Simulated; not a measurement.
# States layer by layer in four layers of 1T-SnSSe

The density of states of four layers of 1T-SnSSe, projected onto the atoms of each layer (PBE-D3(BJ), 12 × 12 k-points in the plane). Symbols along the top name the layers, the dashed line is the valence edge. The brightest or darkest 1 % of values share one colour.

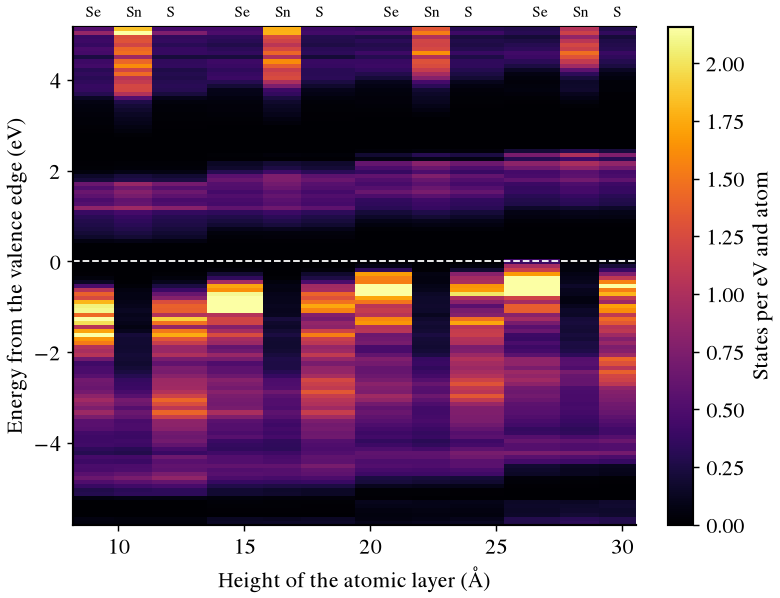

On this mesh of k-points the gap is 0.44 eV, and no layer has states in it. In the top 1 eV of the valence band the Se layer at 26.7 Å has the most states per atom (1.76 per eV), in the lowest 1 eV of the conduction band the Sn layer at 10.6 Å (0.43). Spin–orbit coupling is left out. Whether such a sheet can be made isn't tested here.

Unless a measurement is named, the values are calculated.

Run time: 94 s on 4 threads of Intel Xeon at 2.50GHz (Skylake/Cascade Lake), shared host (SCF, bands and DOS, PBE-D3(BJ), SnSeS, 12 atoms, k-mesh 12×12×1, cutoff 420 eV).
